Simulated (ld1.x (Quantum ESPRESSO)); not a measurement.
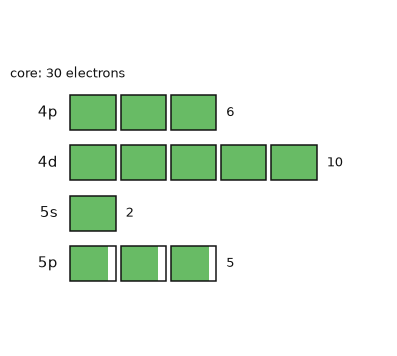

**Figure 1.** The valence shells of the reference configuration: a box for each of the 2l + 1 orbitals, shaded by the share of the shell that is filled, with the electron count at the right.

**Pseudopotential generation: I (part 1 of 2)**

System: iodine (I, Z = 53), core [Ar] 3d10 4s2, reference valence 4p6 4d10 5s2 5p5, valence charge 23.
Method: TM potential, PBEsol, scalar-relativistic, made with ld1.x (Quantum ESPRESSO) 7.5.

Key numbers:

- outcome: generated, with a ghost state; the pseudo-atom misses its reference levels by up to 0.27 eV (5p, which has no pseudo-wave of its own)
- reference test: the pseudo-atom misses its own reference levels by up to 0.27 eV
- cutoffs needed: 160 Ry and 230 Ry (the cutoffs, on a coarse ladder, from which the occupation-weighted sum of valence levels, in a spherical-Bessel basis at the reference potential, stays within 10 and 1 mRy of its value at 400 Ry); ghost states and empty shells don't enter this sum
- ghost test: ghost state below the valence levels: s at -197.9 eV (spherical-Bessel basis up to 400 Ry, 20 bohr box)
- largest excitation error: -2273 meV (all-electron minus pseudo) for 4p6 4d10 5s2 5p1, out of 7 test configurations
- range over which the phases arctan(r u′/u) at the test radius agree within 0.05 rad (a looser test near the poles than one of phase shifts): s: up to about 3.4 Ry; p: up to about -0.6 Ry; d: over the whole range computed
- hardware: 1 CPU thread, shared host
- wall time: 11 s

Remarks:

The potential has a bound ghost state, so it can't be used as it stands. An excitation error of 2273 meV in its own tests makes this a poorly transferable potential. Warnings of the program, in the generation or the tests: convergence not achieved.

Input file:
```
 &input
   title='I', zed=53., rel=1, dft='PBESOL', iswitch=3,
   config='[Kr] 4d10 5s2 5p5',
   nld=3, rlderiv=1.75, eminld=-11.0, emaxld=5.0, deld=0.04
 /
 &inputp
   pseudotype=2, tm=.true., lloc=-2, rcloc=0.90,
   nlcc=.false.,
   file_pseudopw='I.UPF', file_wfcaegen='ae.wfc', file_wfcncgen='nc.wfc', file_beta='beta', file_chi='chi'
 /
3
5S  1  0   2.00   0.00  1.60  1.60  0.0
4P  2  1   6.00   0.00  1.20  1.20  0.0
4D  3  2  10.00   0.00  0.85  0.85  0.0
 &test
   configts(1)='4p6 4d10 5s2 5p5'
 /
```

Input of the test run:
```
 &input
   title='I', zed=53., rel=1, dft='PBESOL', iswitch=2,
   config='[Kr] 4d10 5s2 5p5'
 /
 &test
   file_pseudo='I.UPF', nconf=8,
   configts(1)='4p6 4d10 5s2 5p5',
   configts(2)='4p6 4d10 5s2 5p4',
   configts(3)='4p6 4d10 5s2 5p3',
   configts(4)='4p6 4d10 5s2 5p2',
   configts(5)='4p6 4d9 5s2 5p6',
   configts(6)='4p6 4d10 5s1 5p6',
   configts(7)='4p6 4d9 5s2 5p5',
   configts(8)='4p6 4d10 5s2 5p1'
 /
```

Launched with:
```bash
ld1.x < I.in > I.out
```

Output:
```
     Program LD1 v.7.5
     --------------------------- All-electron run ----------------------------

     I
     scalar relativistic calculation

     atomic number is 53.00
     dft =PBESOL   lsd =0 sic =0 latt =0  beta=0.20 tr2=1.0E-14
     Exchange-correlation= PBESOL
                           (   1   4  10   8   0   0   0)
     mesh =1247 r(mesh) =  99.95380 a.u. xmin = -7.00 dx = 0.01250
     1 Ry =  13.60569312 eV, c = 137.03599908

     n l     nl                  e(Ry)          e(Ha)          e(eV)
     1 0     1S 1( 2.00)     -2423.1522     -1211.5761    -32968.6655
     2 0     2S 1( 2.00)      -374.4034      -187.2017     -5094.0174
     2 1     2P 1( 6.00)      -336.0910      -168.0455     -4572.7508
     3 0     3S 1( 2.00)       -75.5480       -37.7740     -1027.8832
     3 1     3P 1( 6.00)       -63.1349       -31.5674      -858.9936
     4 0     4S 1( 2.00)       -13.2540        -6.6270      -180.3301
     4 1     4P 1( 6.00)        -9.3621        -4.6811      -127.3785
     3 2     3D 1(10.00)       -44.5332       -22.2666      -605.9049
     4 2     4D 1(10.00)        -3.6904        -1.8452       -50.2098
     5 0     5S 1( 2.00)        -1.2824        -0.6412       -17.4481
     5 1     5P 1( 5.00)        -0.5217        -0.2608        -7.0974

     final scf error:  6.9E-15 reached in  24 iterations

     Etot =  -14226.855743 Ry,   -7113.427871 Ha, -193566.233338 eV

     Ekin =   14932.528507 Ry,    7466.264254 Ha,  203167.400423 eV
     Encl =  -34430.723132 Ry,  -17215.361566 Ha, -468453.852934 eV
     Eh   =    5627.370299 Ry,    2813.685150 Ha,   76564.273383 eV
     Exc  =    -356.031418 Ry,    -178.015709 Ha,   -4844.054210 eV

     normalization and overlap integrals

     s(1S/1S) =  1.000000  <r> =   0.0272  <r2> =    0.0010  r(max) =   0.0175
     s(2S/2S) =  1.000000  <r> =   0.1172  <r2> =    0.0162  r(max) =   0.0995
     s(2P/2P) =  1.000000  <r> =   0.1025  <r2> =    0.0128  r(max) =   0.0794
     s(3S/3S) =  1.000000  <r> =   0.3143  <r2> =    0.1129  r(max) =   0.2843
     s(3P/3P) =  1.000000  <r> =   0.3123  <r2> =    0.1131  r(max) =   0.2807
     s(4S/4S) =  1.000000  <r> =   0.7401  <r2> =    0.6189  r(max) =   0.6820
     s(4P/4P) =  1.000000  <r> =   0.7922  <r2> =    0.7153  r(max) =   0.7169
     s(3D/3D) =  1.000000  <r> =   0.2887  <r2> =    0.0986  r(max) =   0.2327
     s(4D/4D) =  1.000000  <r> =   0.9219  <r2> =    0.9959  r(max) =   0.7825
     s(5S/5S) =  1.000000  <r> =   1.9635  <r2> =    4.3733  r(max) =   1.6984
     s(5P/5P) =  1.000000  <r> =   2.4695  <r2> =    7.0537  r(max) =   2.0233

     ------------------------ End of All-electron run ------------------------

     --------------------- Generating NC pseudopotential ---------------------

      Generating local potential from pseudized AE potential:
      Matching radius rcloc =   0.9000
      Enforcing V''(0)=0 (lloc=-2)

      Local pseudo, rcloc= 0.909 Estimated cut-off energy=    37.76 Ry

      Wfc   5S  rcut= 1.616  Using Troullier-Martins method

      Wfc   4P  rcut= 1.197  Using Troullier-Martins method

      Wfc   4D  rcut= 0.843  Using Troullier-Martins method

     ------------------- End of pseudopotential generation -------------------

     --------------------------- All-electron run ----------------------------

     I
     scalar relativistic calculation

     atomic number is 53.00
     dft =PBESOL   lsd =0 sic =0 latt =0  beta=0.20 tr2=1.0E-14
     Exchange-correlation= PBESOL
                           (   1   4  10   8   0   0   0)
     mesh =1247 r(mesh) =  99.95380 a.u. xmin = -7.00 dx = 0.01250
     1 Ry =  13.60569312 eV, c = 137.03599908

     n l     nl                  e(Ry)          e(Ha)          e(eV)
     1 0     1S 1( 2.00)     -2423.1522     -1211.5761    -32968.6655
     2 0     2S 1( 2.00)      -374.4034      -187.2017     -5094.0174
     2 1     2P 1( 6.00)      -336.0910      -168.0455     -4572.7508
     3 0     3S 1( 2.00)       -75.5480       -37.7740     -1027.8832
     3 1     3P 1( 6.00)       -63.1349       -31.5674      -858.9936
     4 0     4S 1( 2.00)       -13.2540        -6.6270      -180.3301
     4 1     4P 1( 6.00)        -9.3621        -4.6811      -127.3785
     3 2     3D 1(10.00)       -44.5332       -22.2666      -605.9049
     4 2     4D 1(10.00)        -3.6904        -1.8452       -50.2098
     5 0     5S 1( 2.00)        -1.2824        -0.6412       -17.4481
     5 1     5P 1( 5.00)        -0.5217        -0.2608        -7.0974

     final scf error:  6.9E-15 reached in  24 iterations

     Etot =  -14226.855743 Ry,   -7113.427871 Ha, -193566.233338 eV

     Ekin =   14932.528507 Ry,    7466.264254 Ha,  203167.400423 eV
     Encl =  -34430.723132 Ry,  -17215.361566 Ha, -468453.852934 eV
     Eh   =    5627.370299 Ry,    2813.685150 Ha,   76564.273383 eV
     Exc  =    -356.031418 Ry,    -178.015709 Ha,   -4844.054210 eV

     normalization and overlap integrals

     s(1S/1S) =  1.000000  <r> =   0.0272  <r2> =    0.0010  r(max) =   0.0175
     s(2S/2S) =  1.000000  <r> =   0.1172  <r2> =    0.0162  r(max) =   0.0995
     s(2P/2P) =  1.000000  <r> =   0.1025  <r2> =    0.0128  r(max) =   0.0794
     s(3S/3S) =  1.000000  <r> =   0.3143  <r2> =    0.1129  r(max) =   0.2843
     s(3P/3P) =  1.000000  <r> =   0.3123  <r2> =    0.1131  r(max) =   0.2807
     s(4S/4S) =  1.000000  <r> =   0.7401  <r2> =    0.6189  r(max) =   0.6820
     s(4P/4P) =  1.000000  <r> =   0.7922  <r2> =    0.7153  r(max) =   0.7169
     s(3D/3D) =  1.000000  <r> =   0.2887  <r2> =    0.0986  r(max) =   0.2327
     s(4D/4D) =  1.000000  <r> =   0.9219  <r2> =    0.9959  r(max) =   0.7825
     s(5S/5S) =  1.000000  <r> =   1.9635  <r2> =    4.3733  r(max) =   1.6984
     s(5P/5P) =  1.000000  <r> =   2.4695  <r2> =    7.0537  r(max) =   2.0233

     ------------------------ End of All-electron run ------------------------

     Computing logarithmic derivative in   1.75238
     Message from routine run_pseudo:
     Warning: convergence not achieved
     Computing logarithmic derivative in   1.75238
     Computing the partial wave expansion
     R is outside the sphere for l=    0 j= 0.00
     R is outside the sphere for l=    1 j= 0.00
     R is outside the sphere for l=    2 j= 0.00

     ---------------------- Testing the pseudopotential ----------------------

     I
     scalar relativistic calculation

     atomic number is 53.00   valence charge is 23.00
     dft =PBESOL   lsd =0 sic =0 latt =0  beta=0.20 tr2=1.0E-14
     mesh =1247 r(mesh) =  99.95380 xmin = -7.00 dx = 0.01250

     n l     nl             e AE (Ry)        e PS (Ry)    De AE-PS (Ry)
     2 1     4P   1( 6.00)       -9.36215       -9.36216        0.00002
     3 2     4D   1(10.00)       -3.69035       -3.69030       -0.00005
     1 0     5S   1( 2.00)       -1.28241       -1.28242        0.00001
     3 1     5P   1( 5.00)       -0.52165       -0.54179        0.02014  !

     eps = 5.5E-12  iter =201

     Etot =  -14226.855743 Ry,   -7113.427871 Ha, -193566.233338 eV
     Etotps =  -480.815210 Ry,    -240.407605 Ha,   -6541.824190 eV

     Ekin =     203.989011 Ry,     101.994505 Ha,    2775.411878 eV
     Encl =   -1051.368877 Ry,    -525.684439 Ha,  -14304.602302 eV
     Ehrt =     394.071473 Ry,     197.035736 Ha,    5361.615527 eV
     Ecxc =     -37.309533 Ry,     -18.654766 Ha,    -507.622055 eV
     Epseu=       9.802717 Ry,       4.901359 Ha,     133.372761 eV

     ---------------------- End of pseudopotential test ----------------------
```

Output of the test run (extracts):
```
     ---------------------- Testing the pseudopotential ----------------------

     I
     scalar relativistic calculation

     atomic number is 53.00   valence charge is 23.00
     dft =PBESOL   lsd =0 sic =0 latt =0  beta=0.20 tr2=1.0E-14
     mesh =1247 r(mesh) =  99.95380 xmin = -7.00 dx = 0.01250

     n l     nl             e AE (Ry)        e PS (Ry)    De AE-PS (Ry)
     2 1     4P   1( 6.00)       -9.36215       -9.36216        0.00002
     3 2     4D   1(10.00)       -3.69035       -3.69030       -0.00005
     1 0     5S   1( 2.00)       -1.28241       -1.28242        0.00001
     3 1     5P   1( 5.00)       -0.52165       -0.54179        0.02014  !

     eps = 1.6E-11  iter =201

     Etot =  -14226.855743 Ry,   -7113.427871 Ha, -193566.233338 eV
     Etotps =  -480.815210 Ry,    -240.407605 Ha,   -6541.824190 eV

     Ekin =     203.989011 Ry,     101.994505 Ha,    2775.411878 eV
     Encl =   -1051.368877 Ry,    -525.684439 Ha,  -14304.602302 eV
     Ehrt =     394.071473 Ry,     197.035736 Ha,    5361.615527 eV
     Ecxc =     -37.309533 Ry,     -18.654766 Ha,    -507.622055 eV
     Epseu=       9.802717 Ry,       4.901359 Ha,     133.372761 eV

     ---------------------- End of pseudopotential test ----------------------

     ---------------------- Testing the pseudopotential ----------------------

     I
     scalar relativistic calculation

     atomic number is 53.00   valence charge is 23.00
     dft =PBESOL   lsd =0 sic =0 latt =0  beta=0.20 tr2=1.0E-14
     mesh =1247 r(mesh) =  99.95380 xmin = -7.00 dx = 0.01250

     n l     nl             e AE (Ry)        e PS (Ry)    De AE-PS (Ry)
     2 1     4P   1( 6.00)      -10.06570      -10.07897        0.01327  !
     3 2     4D   1(10.00)       -4.39184       -4.40407        0.01224  !
     1 0     5S   1( 2.00)       -1.93353       -1.94115        0.00762  !
     3 1     5P   1( 4.00)       -1.13018       -1.16037        0.03019  !

     eps = 1.7E-11  iter =201

     Etot =  -14226.036179 Ry,   -7113.018090 Ha, -193555.082609 eV
     Etotps =  -479.970259 Ry,    -239.985130 Ha,   -6530.328053 eV
     dEtot_ae =       0.819563 Ry
     dEtot_ps =       0.844950 Ry,   Delta E=      -0.025387 Ry

     Ekin =     203.298015 Ry,     101.649008 Ha,    2766.010408 eV
     Encl =   -1034.761080 Ry,    -517.380540 Ha,  -14078.641714 eV
     Ehrt =     378.350712 Ry,     189.175356 Ha,    5147.723687 eV
     Ecxc =     -36.715858 Ry,     -18.357929 Ha,    -499.544694 eV
     Epseu=       9.857951 Ry,       4.928976 Ha,     134.124260 eV

     ---------------------- End of pseudopotential test ----------------------

     ---------------------- Testing the pseudopotential ----------------------

     I
     scalar relativistic calculation

     atomic number is 53.00   valence charge is 23.00
     dft =PBESOL   lsd =0 sic =0 latt =0  beta=0.20 tr2=1.0E-14
     mesh =1247 r(mesh) =  99.95380 xmin = -7.00 dx = 0.01250

     n l     nl             e AE (Ry)        e PS (Ry)    De AE-PS (Ry)
     2 1     4P   1( 6.00)      -10.86195      -10.88936        0.02742  !
     3 2     4D   1(10.00)       -5.18416       -5.20914        0.02498  !
     1 0     5S   1( 2.00)       -2.65186       -2.66638        0.01452  !
     3 1     5P   1( 3.00)       -1.80279       -1.84343        0.04064  !

     eps = 3.2E-11  iter =201

     Etot =  -14224.574753 Ry,   -7112.287377 Ha, -193535.198897 eV
     Etotps =  -478.473071 Ry,    -239.236536 Ha,   -6509.957774 eV
     dEtot_ae =       2.280989 Ry
     dEtot_ps =       2.342138 Ry,   Delta E=      -0.061149 Ry

     Ekin =     202.227472 Ry,     101.113736 Ha,    2751.444924 eV
     Encl =   -1015.927983 Ry,    -507.963991 Ha,  -13822.404370 eV
     Ehrt =     361.387593 Ry,     180.693797 Ha,    4916.928689 eV
     Ecxc =     -36.043070 Ry,     -18.021535 Ha,    -490.390955 eV
     Epseu=       9.882917 Ry,       4.941459 Ha,     134.463937 eV

     ---------------------- End of pseudopotential test ----------------------

     ---------------------- Testing the pseudopotential ----------------------

     I
     scalar relativistic calculation

     atomic number is 53.00   valence charge is 23.00
     dft =PBESOL   lsd =0 sic =0 latt =0  beta=0.20 tr2=1.0E-14
     mesh =1247 r(mesh) =  99.95380 xmin = -7.00 dx = 0.01250

     n l     nl             e AE (Ry)        e PS (Ry)    De AE-PS (Ry)
     2 1     4P   1( 6.00)      -11.73508      -11.77807        0.04299  !
     3 2     4D   1(10.00)       -6.05132       -6.09001        0.03869  !
     1 0     5S   1( 2.00)       -3.42221       -3.44346        0.02125  !
     3 1     5P   1( 2.00)       -2.52540       -2.57742        0.05202  !

     eps = 9.0E-12  iter =201

     Etot =  -14222.414945 Ry,   -7111.207473 Ha, -193505.813214 eV
     Etotps =  -476.266442 Ry,    -238.133221 Ha,   -6479.935055 eV
     dEtot_ae =       4.440797 Ry
     dEtot_ps =       4.548768 Ry,   Delta E=      -0.107970 Ry

     Ekin =     200.770648 Ry,     100.385324 Ha,    2731.623831 eV
     Encl =    -995.214038 Ry,    -497.607019 Ha,  -13540.576787 eV
     Ehrt =     343.628573 Ry,     171.814287 Ha,    4675.304914 eV
     Ecxc =     -35.317460 Ry,     -17.658730 Ha,    -480.518527 eV
     Epseu=       9.865834 Ry,       4.932917 Ha,     134.231514 eV
```

(Continued in part 2.)
